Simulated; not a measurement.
# 2H-ZrCl₂ monolayer: electron bands in an electric field

2H-ZrCl₂ monolayer, a = 3.377 Å in the plane. A PBE calculation by the program (a plane-wave cutoff of 420 eV and 18 × 18 × 1 k-points). The field stands at right angles to the layer. Each panel has its zero at its own valence-band top.

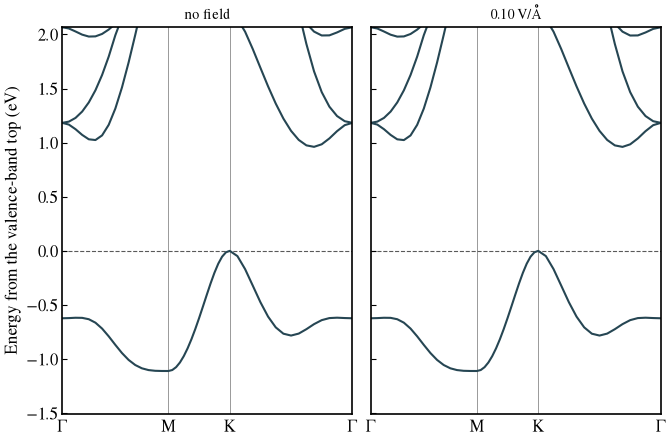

| field | gap on the path (eV) | smallest vertical gap (eV) | valence top | conduction bottom |
| --- | --- | --- | --- | --- |
| no field | 0.96 | 1.62 | K | between Γ and K (about 31 % of the way from Γ) |
| 0.10 V/Å | 0.96 | 1.62 | K | between Γ and K (about 31 % of the way from Γ) |

The gap on this path changes by less than 0.01 eV. PBE as a rule gives too small a gap, so the measured one is probably larger.

Measured cost of the runs behind these results (PBE-D3(BJ), ZrCl2, 3 atoms, k-mesh 18×18×1, cutoff 420 eV), all on 2 threads of Arm Neoverse V1, shared host:

| run | wall time |
| --- | --- |
| SCF, bands and DOS | 12 s |
| SCF and bands | 12 s |
